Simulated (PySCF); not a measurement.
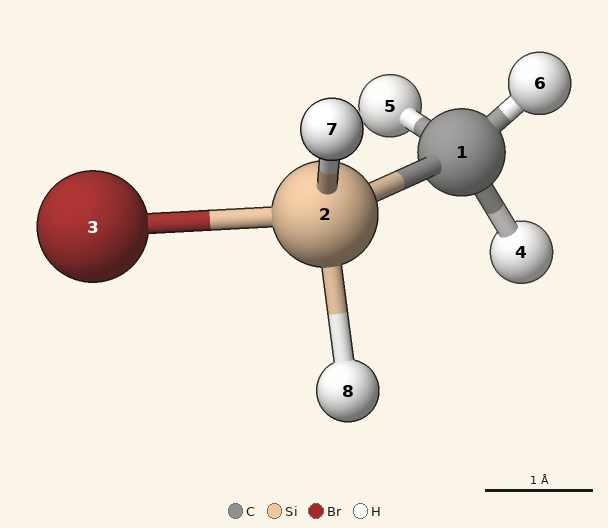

The view is orthographic, and the bar gives the scale. Geometry: a frame of a GFN2-xTB molecular-dynamics simulation, not a minimum.

Reconstruct the coordinates (Å) as seen: x to the right, y up, z towards the viewer, origin at the mean of the atomic positions.

```xyz
8
CH5BrSi
C    0.80   0.40  -0.66
Si  -0.49  -0.19   0.74
Br  -2.67  -0.30   0.71
H    1.37  -0.55  -1.35
H    0.13   0.83  -1.45
H    1.54   1.05  -0.58
H   -0.42   0.61   1.98
H   -0.27  -1.85   0.61
```

Time and hardware: the PBE0/pcSseg-1 NMR shielding run behind this (8 atoms in its input) needed 6.4 s of wall time on one thread (processor not recorded).
